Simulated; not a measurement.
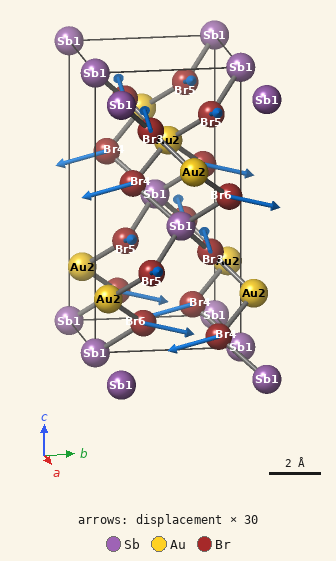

This is a relaxation of a crystal of SbAuBr4 (built on the VBO4-82 type type). The starting structure is drawn; blue arrows show the displacements (the part carried along by the change of the cell is left out), magnified 30 times.

A ball-and-stick model of the conventional cell (2 times the calculation's cell), repeated 2 × 1 × 1 with one cell outlined, seen slightly off an axis. Lengths and directions refer to the drawn axes.

The calculation used DFT, r2SCAN+rVV10, plane waves, PAW.

Input file:
```yaml
crystal:
  lattice:
    - [-2.9530309531, 2.9530309531, 5.7328098397]
    - [2.9530309531, -2.9530309531, 5.7328098397]
    - [2.9530309531, 2.9530309531, -5.7328098397]
  atoms:
    - { symbol: Sb, position: [0.0, 0.0, 0.0] }
    - { symbol: Au, position: [0.25, 0.75, 0.5] }
    - { symbol: Br, position: [0.1242158866, 0.5851183386, -0.0318478381] }
    - { symbol: Br, position: [-0.1560637247, 0.8757841134, 0.4609024521] }
    - { symbol: Br, position: [0.6169661767, 1.1560637247, 1.0318478381] }
    - { symbol: Br, position: [0.4148816614, 0.3830338233, 0.5390975479] }
kpoints:
  mp_grid: { grid: [6, 6, 6] }
hamiltonian:
  xc: r2scan
  dispersion: rvv10
scf:
  occupations: { method: fermi_dirac, width: 0.03 }
relax:
  f_tol: 0.01
  cell: {}
  max_steps: 120
```

Launched with:
```bash
dft run input.yaml --threads 2 --pin off --max-ram 2211MiB --backend cpu --events-out ev --progress --plain --runs-dir out
```

Which element moves most?

Bromine: up to 0.071 Å, against 0.000 Å for antimony.

What did the optimiser do to the structure, and how much energy did it gain?

The largest moves relative to the cell, 0.071 Å, are those of Br3, Br4, Br5 and Br6. Br3 goes roughly along −a. Sb and Au stay in place. The drawn cell changes as follows: a = b 5.906 → 5.894 Å (−0.2 %), c 11.466 → 11.108 Å (−3.1 %); the volume changes by −3.5 %. Near-neighbour distances that change, for instance: Au2–Br3 2.621 → 2.648 Å, Sb1–Br3 2.700 → 2.707 Å. Bond angles that change, for instance: Br3–Sb1–Br5 113.3° → 116.7°, Sb1–Br6–Au2 101.3° → 98.3°, Br3–Au2–Br5 116.3° → 118.3°. The space group stays I-4 (No. 82). The energy falls by 23.5 meV per cell of the calculation in 8 accepted moves (9 points after the start). The largest force component goes from 0.18 to 0.00025 eV/Å. The pressure goes from 0.29 to 0.00 GPa. At 1 point the geometry stayed and the basis and grid were re-selected for the new cell (energy shift of 0.9 meV per cell of the calculation at most each time).

Time and hardware: the r2SCAN+rVV10 relaxation behind this (6 atoms in its input) took 6.2 min on 2 threads of Arm Neoverse V1, with a peak memory of 1.5 GiB. The host was shared, so the time is rough. The program was a development build.
